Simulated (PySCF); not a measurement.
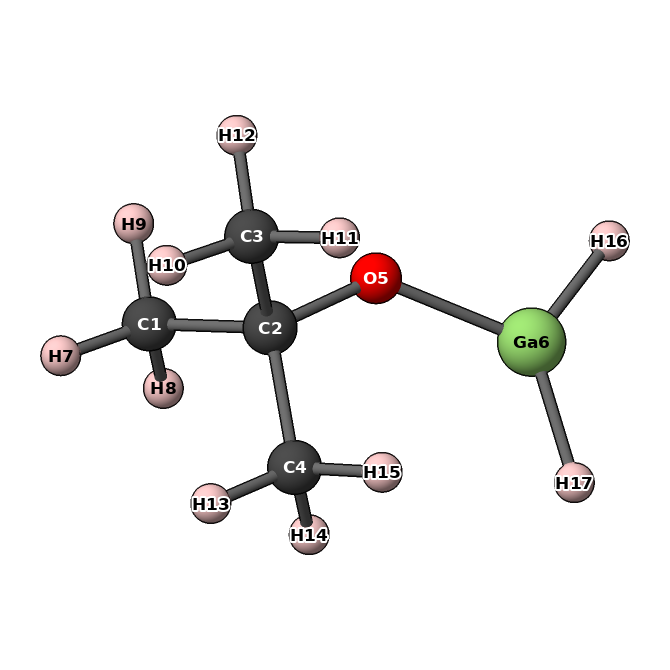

The questions are on isotropic NMR shieldings of the C atoms. The computed structure is the end point of a PBE0-D3(BJ)/def2-SVP optimisation. No frequency run is at hand to confirm it as a minimum. Level of theory: GIAO ωB97X-D/pcSseg-1 NMR shielding, non-relativistic, gas phase (PySCF 2.14.0).

List the isotropic NMR shieldings of the C atoms.

```json
{"atom": "C1", "σ (ppm)": "148.9"}
{"atom": "C2", "σ (ppm)": "111.9"}
{"atom": "C3", "σ (ppm)": "148.7"}
{"atom": "C4", "σ (ppm)": "148.4"}
```

The wB97X-D/pcSseg-1 NMR shielding run behind this (17 atoms in its input) took 32 s of wall time on one thread (processor not recorded).
